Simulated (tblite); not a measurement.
**C$_{2}$H$_{9}$NO$_{3}$Si$_{3}$: geometry relaxation (part 1 of 3)**

C$_{2}$H$_{9}$NO$_{3}$Si$_{3}$, computed with GFN2-xTB geometry optimisation, gas phase (tblite 0.8.0).

It belongs to a series of runs on one base structure; here: H on Si replaced by CH=NMe.

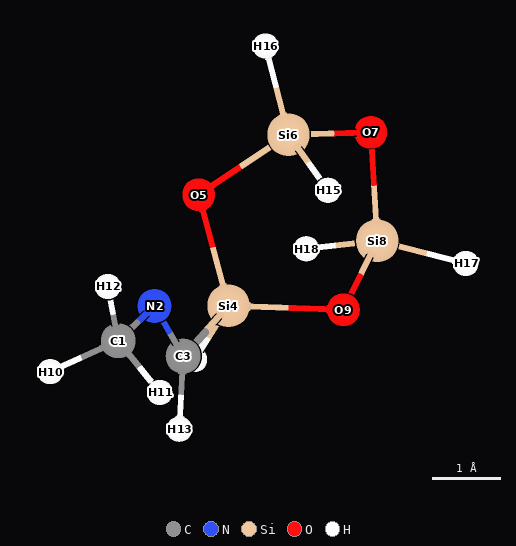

**Figure 1.** The input geometry (ball-and-stick view, seen at a tilt; atoms are numbered from 1 in the order of the input).

The input:
```
{"job": {"kind": "relax", "xc": "GFN2-xTB", "basis": "xTB"}, "charge": 0, "multiplicity": 1}
C     -3.424000     0.581400     0.137700
N     -2.028800     0.458500    -0.128500
C     -1.442100    -0.673100    -0.318800
Si     0.342700    -0.734700    -0.649900
O      0.994100     0.778100    -1.155000
Si     1.654300     1.475900     0.267000
O      3.198800     0.747800     0.565500
Si     2.944400    -0.934500     0.342600
O      1.272000    -1.239300     0.702300
H     -4.010800     0.343100    -0.798600
H     -3.805400    -0.071400     0.942500
H     -3.684500     1.622400     0.424400
H     -2.012700    -1.605300    -0.301800
H      0.553400    -1.756000    -1.705600
H      0.803500     0.998900     1.387400
H      1.703500     2.929200     0.251300
H      3.836300    -1.741600     1.145000
H      3.096700    -1.173100    -1.119200
```

The first line tells a small driver script what to run in tblite; the rest is the geometry in Å.

Launched with:
```bash
OMP_NUM_THREADS=1 python <driver script> task.json out
```

The program's output:
```
step      E/eV     max force
  0    -800.00034    3.168
  1    -800.42662    2.706
  2    -800.72823    1.553
  3    -800.83564    0.952
  4    -800.93957    0.799
  5    -801.00963    0.838
  6    -801.20872    1.338
  7    -801.34746    1.238
  8    -801.43287    0.599
  9    -801.49530    0.542
 10    -801.54187    0.579
 11    -801.59107    0.689
 12    -801.64560    0.654
 13    -801.69536    0.652
 14    -801.73285    0.483
 15    -801.76619    0.432
 16    -801.79494    0.311
 17    -801.81982    0.378
 18    -801.84685    0.401
 19    -801.87398    0.371
 20    -801.89595    0.305
 21    -801.91229    0.351
 22    -801.92622    0.321
 23    -801.94388    0.259
 24    -801.95504    0.239
 25    -801.96579    0.230
 26    -801.97322    0.231
 27    -801.98313    0.229
 28    -801.99448    0.245
 29    -802.00561    0.243
 30    -802.01478    0.208
 31    -802.02288    0.253
 32    -802.03279    0.279
 33    -802.04501    0.315
 34    -802.05806    0.340
 35    -802.07141    0.311
 36    -802.08861    0.297
 37    -802.10314    0.330
 38    -802.11811    0.246
 39    -802.12856    0.253
 40    -802.14451    0.312
 41    -802.16480    0.342
 42    -802.18477    0.325
 43    -802.19469    0.237
 44    -802.20211    0.172
 45    -802.20751    0.175
 46    -802.22279    0.243
 47    -802.23042    0.241
 48    -802.23940    0.207
 49    -802.24399    0.146
 50    -802.24643    0.119
 51    -802.24804    0.083
 52    -802.24953    0.102
 53    -802.25111    0.088
 54    -802.25279    0.098
 55    -802.25443    0.090
 56    -802.25559    0.080
 57    -802.25636    0.067
 58    -802.25709    0.054
 59    -802.25806    0.073
 60    -802.25915    0.063
 61    -802.26015    0.070
 62    -802.26104    0.069
 63    -802.26200    0.082
 64    -802.26318    0.096
 65    -802.26443    0.086
 66    -802.26549    0.086
 67    -802.26638    0.078
 68    -802.26730    0.066
 69    -802.26826    0.061
 70    -802.26911    0.062
 71    -802.26979    0.070
 72    -802.27052    0.075
 73    -802.27154    0.075
 74    -802.27300    0.078
 75    -802.27458    0.079
 76    -802.27598    0.097
 77    -802.27709    0.089
 78    -802.27798    0.080
 79    -802.27856    0.062
 80    -802.27895    0.040
 81    -802.27919    0.029
 82    -802.27937    0.025
 83    -802.27951    0.024
 84    -802.27962    0.019
 85    -802.27972    0.022
 86    -802.27981    0.020
 87    -802.27987    0.014
 88    -802.27989    0.010
 89    -802.27992    0.010
 90    -802.27995    0.013
 91    -802.27998    0.020
 92    -802.28003    0.021
 93    -802.28009    0.019
 94    -802.28016    0.021
 95    -802.28026    0.029
 96    -802.28038    0.036
 97    -802.28057    0.038
 98    -802.28082    0.036
 99    -802.28115    0.033
100    -802.28148    0.035
101    -802.28178    0.040
102    -802.28204    0.041
103    -802.28238    0.049
104    -802.28284    0.053
105    -802.28341    0.071
106    -802.28392    0.068
107    -802.28429    0.065
108    -802.28459    0.051
109    -802.28498    0.050
110    -802.28543    0.098
111    -802.28599    0.078
112    -802.28641    0.033
113    -802.28649    0.022
114    -802.28658    0.033
115    -802.28671    0.035
116    -802.28690    0.032
117    -802.28706    0.020
118    -802.28719    0.024
119    -802.28727    0.024
120    -802.28736    0.025
121    -802.28750    0.022
122    -802.28767    0.030
123    -802.28786    0.033
124    -802.28803    0.033
125    -802.28819    0.036
126    -802.28837    0.036
127    -802.28859    0.040
128    -802.28884    0.033
129    -802.28909    0.026
130    -802.28931    0.028
131    -802.28950    0.032
132    -802.28971    0.044
133    -802.28987    0.071
134    -802.29018    0.061
135    -802.29049    0.116
136    -802.29081    0.059
137    -802.29113    0.039
138    -802.29135    0.045
139    -802.29184    0.074
140    -802.29213    0.074
141    -802.29233    0.041
142    -802.29247    0.034
143    -802.29265    0.026
144    -802.29285    0.030
145    -802.29307    0.041
146    -802.29329    0.037
147    -802.29352    0.030
148    -802.29374    0.031
149    -802.29409    0.043
150    -802.29456    0.061
151    -802.29532    0.057
152    -802.29578    0.163
153    -802.29690    0.082
154    -802.29760    0.059
155    -802.29821    0.231
156    -802.29869    0.104
157    -802.29948    0.050
158    -802.30012    0.079
159    -802.30075    0.134
160    -802.30160    0.069
161    -802.30276    0.069
162    -802.30395    0.087
163    -802.30482    0.137
164    -802.30353    0.195
165    -802.30578    0.107
166    -802.30615    0.098
167    -802.30652    0.061
168    -802.30712    0.038
169    -802.30751    0.058
170    -802.30819    0.065
171    -802.30905    0.069
172    -802.31032    0.095
173    -802.31181    0.139
174    -802.31321    0.130
175    -802.29006    0.680
176    -802.31552    0.060
177    -802.31656    0.057
178    -802.31920    0.125
179    -802.32010    0.106
180    -802.32092    0.088
181    -802.32130    0.126
182    -802.32174    0.042
183    -802.32196    0.031
184    -802.32230    0.040
185    -802.32250    0.030
186    -802.32275    0.030
187    -802.32297    0.034
188    -802.32312    0.035
189    -802.32327    0.038
190    -802.32342    0.026
191    -802.32353    0.028
192    -802.32364    0.033
193    -802.32374    0.026
194    -802.32382    0.023
195    -802.32390    0.022
196    -802.32398    0.025
197    -802.32410    0.029
198    -802.32422    0.025
199    -802.32433    0.022
200    -802.32442    0.016
201    -802.32451    0.018
202    -802.32460    0.028
203    -802.32470    0.034
204    -802.32483    0.054
205    -802.32498    0.052
206    -802.32517    0.061
207    -802.32543    0.046
208    -802.32566    0.045
209    -802.32586    0.036
210    -802.32593    0.042
211    -802.32605    0.021
212    -802.32614    0.021
213    -802.32626    0.026
214    -802.32636    0.033
215    -802.32643    0.024
216    -802.32648    0.017
217    -802.32651    0.020
218    -802.32655    0.018
219    -802.32661    0.021
220    -802.32669    0.021
221    -802.32677    0.020
222    -802.32683    0.017
223    -802.32688    0.013
224    -802.32691    0.010
225    -802.32694    0.012
226    -802.32698    0.013
227    -802.32703    0.018
228    -802.32706    0.015
229    -802.32709    0.015
230    -802.32712    0.022
231    -802.32714    0.022
232    -802.32716    0.015
233    -802.32719    0.009
```

Trajectory as extended XYZ (Å, eV, eV/Å), 27 of the 234 frames kept, from step=0 to step=233:
```
18
Properties=species:S:1:pos:R:3:forces:R:3 step=0 energy=-800.00034
C    -3.4240    0.5814    0.1377   -1.0240   0.0130  -0.5490
N    -2.0288    0.4585   -0.1285    0.9310  -1.2020  -0.0380
C    -1.4421   -0.6731   -0.3188   -2.3750   1.9000   0.8850
Si    0.3427   -0.7347   -0.6499    2.5550   0.2880  -0.2240
O     0.9941    0.7781   -1.1550   -0.0900  -1.0120   2.5280
Si    1.6543    1.4759    0.2670    0.4020  -0.4370  -0.2460
O     3.1988    0.7478    0.5655   -2.5210  -1.3900  -0.7710
Si    2.9444   -0.9345    0.3426   -0.7360   1.0210  -0.0100
O     1.2720   -1.2393    0.7023    1.1700   0.4550  -2.2990
H    -4.0108    0.3431   -0.7986    0.4600   0.1560   0.8190
H    -3.8054   -0.0714    0.9425    0.2610  -0.0410  -0.3110
H    -3.6845    1.6224    0.4244    0.4530  -0.4910  -0.2480
H    -2.0127   -1.6053   -0.3018   -0.0580  -0.1460   0.0390
H     0.5534   -1.7560   -1.7056    0.1300   0.4260   0.1610
H     0.8035    0.9989    1.3874    0.3220   0.6100  -0.2060
H     1.7035    2.9292    0.2513    0.2870  -0.3500  -0.3790
H     3.8363   -1.7416    1.1450   -0.2880   0.1960   0.2450
H     3.0967   -1.1731   -1.1192    0.1220   0.0040   0.6040
18
Properties=species:S:1:pos:R:3:forces:R:3 step=9 energy=-801.49530
C    -3.4357    0.5694    0.1224    0.2050   0.0130   0.1570
N    -2.0080    0.4805   -0.0498    0.0420  -0.3060  -0.0950
C    -1.4599   -0.6455   -0.1816    0.1420  -0.1820  -0.2870
Si    0.3557   -0.7892   -0.6764   -0.1450   0.0870  -0.0960
O     0.7905    0.7711   -0.8493   -0.1220   0.1620   0.0590
Si    1.5568    1.5386    0.3762    0.0630  -0.1820   0.0000
O     2.9146    0.6185    0.4965    0.0210   0.0060   0.1800
Si    2.9635   -0.9914    0.2492    0.0370  -0.0860  -0.0200
O     1.4161   -1.5359    0.3144    0.1260   0.1480   0.2620
H    -3.9962    0.3322   -0.7844    0.2060   0.0190  -0.1290
H    -3.7751   -0.1321    0.8916   -0.0970   0.1700   0.0610
H    -3.6263    1.6040    0.3940   -0.2710  -0.0150   0.1550
H    -2.0532   -1.5645   -0.2421   -0.1390  -0.1610   0.1780
H     0.6297   -1.6044   -1.8547   -0.2960   0.2920  -0.3480
H     0.7705    1.3029    1.6056    0.2760   0.3310  -0.2440
H     1.9173    2.9018   -0.0246   -0.0600  -0.4960  -0.0060
H     3.6828   -1.6185    1.3536   -0.2250   0.1290  -0.1920
H     3.3481   -1.2311   -1.1523    0.2360   0.0690   0.3670
18
Properties=species:S:1:pos:R:3:forces:R:3 step=18 energy=-801.84685
C    -3.4009    0.5404    0.1539   -0.0380   0.0000  -0.0150
N    -1.9949    0.3737   -0.0408    0.0060  -0.1920   0.0340
C    -1.5084   -0.7803   -0.1669    0.1200  -0.1720  -0.0210
Si    0.2697   -0.8009   -0.7726    0.1660   0.2250   0.1310
O     0.6269    0.7750   -0.6940    0.0010   0.3770  -0.1230
Si    1.5588    1.5325    0.3922    0.0940  -0.0610   0.1150
O     2.8586    0.5578    0.5754   -0.0220   0.0280   0.0590
Si    2.9512   -1.0331    0.2677    0.0670   0.0960  -0.0490
O     1.4172   -1.5759    0.0820    0.1920  -0.3370   0.1020
H    -3.8678    0.3468   -0.8120   -0.2910   0.0060   0.0280
H    -3.8081   -0.1425    0.9033   -0.1060  -0.0880  -0.0490
H    -3.6094    1.5675    0.4410    0.0530   0.0770   0.0540
H    -2.1219   -1.6936   -0.1074   -0.0190   0.0580   0.0600
H     0.4772   -1.2417   -2.1379   -0.1090  -0.0120  -0.2230
H     0.8843    1.6792    1.6886    0.1390  -0.0550  -0.2370
H     2.0611    2.7075   -0.2693    0.0460   0.2160  -0.1360
H     3.5175   -1.5833    1.4824   -0.1440  -0.1910  -0.0030
H     3.6802   -1.2227   -0.9971   -0.1580   0.0260   0.2720
18
Properties=species:S:1:pos:R:3:forces:R:3 step=27 energy=-801.98313
C    -3.4154    0.4808    0.1673   -0.0860   0.0140  -0.0060
N    -2.0252    0.2580   -0.0674   -0.0910   0.0190  -0.0610
C    -1.4895   -0.8775   -0.1470   -0.0970   0.0090  -0.0250
Si    0.2698   -0.7317   -0.8228   -0.0690   0.0750   0.1420
O     0.6156    0.8445   -0.6629   -0.0020   0.0970  -0.0650
Si    1.6428    1.6048    0.3321    0.0000  -0.1440   0.1160
O     2.8353    0.5360    0.6579    0.0770  -0.0500  -0.0250
Si    2.9278   -1.0559    0.3435    0.1200   0.0830  -0.0790
O     1.4430   -1.5900   -0.0851   -0.0110  -0.0460   0.0280
H    -3.9531    0.3840   -0.7777    0.0110  -0.0090  -0.0810
H    -3.8896   -0.1946    0.8839    0.0850  -0.1710   0.0660
H    -3.5240    1.5093    0.5008   -0.0540   0.0870   0.1170
H    -2.0771   -1.8070   -0.0188    0.2170   0.0710   0.0230
H     0.3209   -0.9855   -2.2521    0.0860  -0.0900  -0.1110
H     1.0155    1.8463    1.6268    0.0080   0.0920  -0.0840
H     2.1682    2.7105   -0.4483    0.0610  -0.0490   0.0230
H     3.3201   -1.7257    1.5764   -0.1800   0.0420  -0.0920
H     3.8061   -1.2000   -0.8184   -0.0740  -0.0300   0.1120
18
Properties=species:S:1:pos:R:3:forces:R:3 step=36 energy=-802.08861
C    -3.4880    0.3960    0.1990    0.1280  -0.1240  -0.0790
N    -2.1197    0.2223   -0.1672    0.0380   0.1680  -0.2080
C    -1.4563   -0.8462   -0.1583   -0.0950  -0.0410  -0.0420
Si    0.2665   -0.6134   -0.9157   -0.1430   0.0310   0.2590
O     0.6422    0.9375   -0.6396   -0.1190   0.0750  -0.1100
Si    1.7466    1.6493    0.3108   -0.0590  -0.1380  -0.0420
O     2.8430    0.5053    0.6824    0.0510  -0.1120   0.1100
Si    2.8655   -1.0937    0.3660    0.1540   0.2150  -0.0100
O     1.4301   -1.5374   -0.2471   -0.1300  -0.1210  -0.0580
H    -4.0849    0.4430   -0.7185    0.1000  -0.0900   0.0510
H    -3.8827   -0.3949    0.8435   -0.0970  -0.0540   0.0670
H    -3.5720    1.3789    0.6676   -0.0120  -0.1400   0.1350
H    -1.8706   -1.8313    0.1494    0.0100   0.2910   0.0060
H     0.3307   -0.8594   -2.3417    0.0340   0.0300  -0.1680
H     1.1137    2.1063    1.5410    0.0610  -0.0640  -0.0300
H     2.3868    2.6104   -0.5581    0.1350   0.1420  -0.0490
H     2.9317   -1.8154    1.6217    0.0700   0.0110   0.0660
H     3.9087   -1.2509   -0.6470   -0.1260  -0.0800   0.1010
18
Properties=species:S:1:pos:R:3:forces:R:3 step=45 energy=-802.20751
C    -3.5504    0.2538    0.2230    0.0620  -0.0360  -0.0670
N    -2.2396    0.2585   -0.3354    0.0660   0.0600  -0.0430
C    -1.4378   -0.7022   -0.2118    0.0010  -0.0330   0.0670
Si    0.2648   -0.4855   -1.0167   -0.0120   0.0140   0.1240
O     0.7014    1.0525   -0.7172    0.0660   0.0530  -0.1030
Si    1.8659    1.6927    0.2196   -0.0630  -0.0280   0.0320
O     2.8257    0.4815    0.7289    0.0400  -0.1700   0.0100
Si    2.7597   -1.1182    0.4344    0.1070   0.0250   0.0110
O     1.3733   -1.4663   -0.3337   -0.1280  -0.0560   0.0290
H    -4.2336    0.4294   -0.6079   -0.1320   0.0250   0.0710
H    -3.8329   -0.6663    0.7527    0.0770  -0.0830  -0.0190
H    -3.6192    1.0981    0.9084   -0.0500   0.0470  -0.0180
H    -1.7345   -1.6090    0.3521    0.1230   0.0210  -0.1040
H     0.4045   -0.7619   -2.4374   -0.0840   0.1160  -0.0430
H     1.2367    2.2205    1.4193   -0.0170   0.0460   0.0080
H     2.6714    2.5851   -0.6024   -0.0550  -0.0910  -0.0140
H     2.6642   -1.8641    1.6789    0.0400   0.1250   0.0460
H     3.8714   -1.3924   -0.4666   -0.0420  -0.0370   0.0120
```

Time and hardware: the GFN2-xTB geometry optimisation behind this (18 atoms in its input) took 1.9 s of wall time on one thread of Arm Neoverse V2, with a peak memory of 0.18 GiB. The host was shared with other jobs, which can slow a run.
